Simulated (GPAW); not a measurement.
# Band structure of NaI

A single layer of NaI with a hexagonal cell, flat; a = 5.057 Å in the plane. The plot shows bands taken from an LDA calculation by GPAW (a plane-wave cutoff of 450 eV). Dots are the computed points. Zero is the top of the valence band.

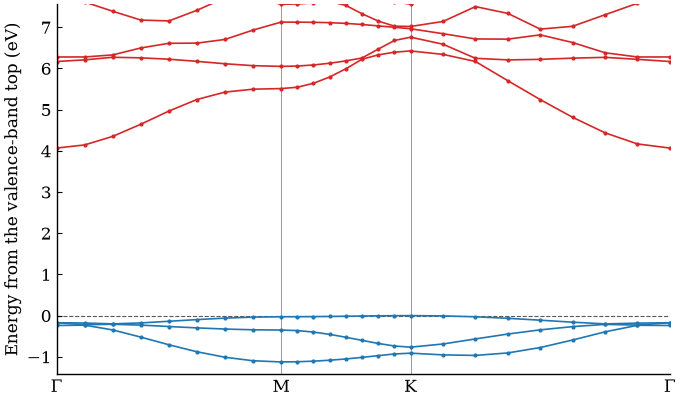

On the lines shown, the highest filled state is at K, the lowest empty one at Γ. That makes an indirect gap of 4.07 eV. Vertical transitions start at 4.24 eV, at Γ. The top valence bands (3 of them) reach down to −1.1 eV. LDA as a rule gives too small a gap, so the measured one is probably larger. Spin–orbit coupling is left out.

Wall times in the study that this comes from, which may hold more runs than are used here (GPAW, LDA, NaI, 2 atoms, cutoff 450 eV), all on 4 MPI ranks of Arm Neoverse V1, shared host:

| run | k-mesh | wall time |
| --- | --- | --- |
| SCF | 9×9×1 | 6 s |
| bands | – | 8.5 s |

Each time is that of one step. Some steps read the files of earlier runs, which need not all be listed here.
